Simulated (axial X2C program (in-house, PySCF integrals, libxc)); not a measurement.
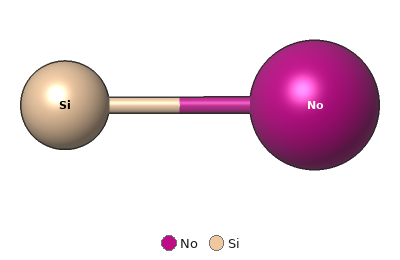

Figure 1. The molecule at the reference distance of 2.821 Å.

**Run report: NoSi, relativistic diatomic calculation**

NoSi, single determinant with M_S = 1 and |Λ| = 0. Computed at this level: BP86, spin-free X2C-1e, No dyall-cv3z, Si dyall-v3z (cores contracted) (axial X2C program (in-house, PySCF integrals, libxc)).

### Output
```
spin-free X2C-1e  BP86
basis functions 264  fitting functions 1268  grid points 5085
iter        total energy     max residual
   1     -36895.083681532     7.06e-01
   2     -36895.088431086     2.53e-02
   3     -36895.069629263     5.62e-02
   4     -36895.092452086     6.86e-03
   5     -36895.092175230     6.69e-03
   6     -36895.092776219     9.22e-04
   7     -36895.092800308     7.00e-04
   8     -36895.092831388     1.25e-04
   9     -36895.092835848     3.55e-05
  10     -36895.092835994     5.79e-06
  11     -36895.092835996     2.98e-06
converged
one-electron -50463.58833354  Coulomb 13919.74234999  exact exchange 0.00000000  xc functional -619.11819494  nuclear repulsion 267.87134250
```

### The points of the curve

| R (Å) | E (hartree) | dipole (D; origin at the first atom, positive when the second is positive) | highest filled (eV) | lowest empty (eV) |
| --- | --- | --- | --- | --- |
| 2.652 | −36895.090189 | −4.02 | −4.16 | −2.87 |
| 2.736 | −36895.092211 | −4.15 | −4.10 | −2.93 |
| 2.821 | −36895.092836 | −4.25 | −4.05 | −2.99 |
| 2.920 | −36895.092282 | −4.35 | −4.00 | −3.06 |
| 3.018 | −36895.090736 | −4.43 | −3.96 | −3.13 |
| 3.145 | −36895.087846 | −4.49 | −3.92 | −3.21 |

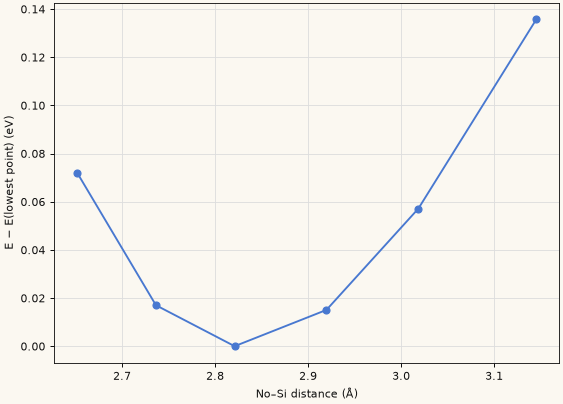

Figure 2. Energy at 6 bond lengths, for one set of occupations held fixed; the line joins the points. A polynomial of degree 4 through 6 points gives rₑ = 2.826 Å, ωₑ = 204.0 cm⁻¹, ωₑxₑ = 0.99 cm⁻¹ and Bₑ = 0.08361 cm⁻¹. The minimum lies 1.24 eV below No + Si, each computed as one determinant at the same level.

### Input file
```
{"zs": [102, 14], "q": 0, "bas": ["dyall-cv3z", "dyall-v3z"], "levels": ["PBE0", "HF", "PW91", "BP86", "B3LYP"], "cc": true, "r0": 2.92, "thr": -2.0, "nmax": 140}
```

The line is the task of a batch: nuclear charges, charge, bases, the levels to run, a first guess of the distance and further settings. This report covers BP86 without spin-orbit coupling. The log is that of the reference distance 2.821 Å.

The run was one of a batch that the task file lists, launched with:
```bash
python <driver script> task.json out
```

### Key numbers

- outcome: converged
- bond length rₑ: 2.826 Å
- ωₑ: 204.0 cm⁻¹
- energy at the minimum: −36895.09284 hartree
- depth below the fragments: 1.24 eV
- largest ⟨S²⟩ along the curve: 2.05
- hardware: 2 threads of Intel Xeon (Sapphire Rapids), 64 GiB of memory available, shared host
- wall time: 4.3 s (CPU time 8.5 s)
